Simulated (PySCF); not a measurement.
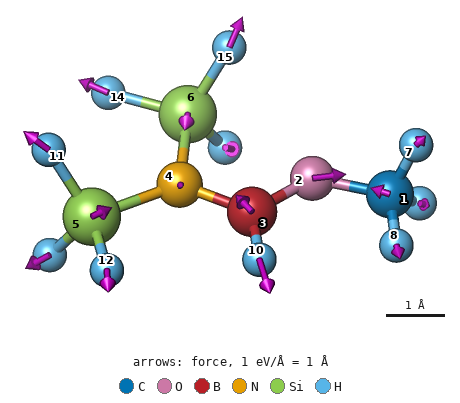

Starting geometry of CH10BNOSi2 with the computed forces as purple arrows. A ball-and-stick model, seen from a free direction.

The start comes from GFN2-xTB.

Theory: PySCF 2.14.0, density-fitted response routines, PBE0-D3(BJ)/def2-SVP geometry optimisation, gas phase. 

### What follows when this structure is relaxed?

It isn't relaxed: the largest force vector, on an H atom, is 0.86 eV/Å. The final displacements have little in common with the starting forces (cosine between the two patterns 0.19). The energy falls by 0.137 eV in 9 geometry steps. The largest move after the best rigid fit is that of an H atom, 0.32 Å. By element the largest moves are H 0.32 Å, Si 0.13 Å, C 0.11 Å, O 0.09 Å, N 0.07 Å, B 0.07 Å. Some distances before and after: O–Si 2.659 → 2.857 Å, B–H 1.179 → 1.214 Å, H–Si 1.466 → 1.496 Å, N–Si 1.737 → 1.756 Å. Among the angles between lasting bonds that change: B–N–Si 112.3° → 116.7°, H–Si–H 110.6° → 107.8°, O–B–N 114.0° → 116.8°.

Run time: the PBE0-D3(BJ)/def2-SVP geometry optimisation behind this (16 atoms in its input) took 99 s (wall time) on one thread of AMD EPYC 7R43, with a peak memory of 0.63 GiB. The host was shared, so the time is rough.
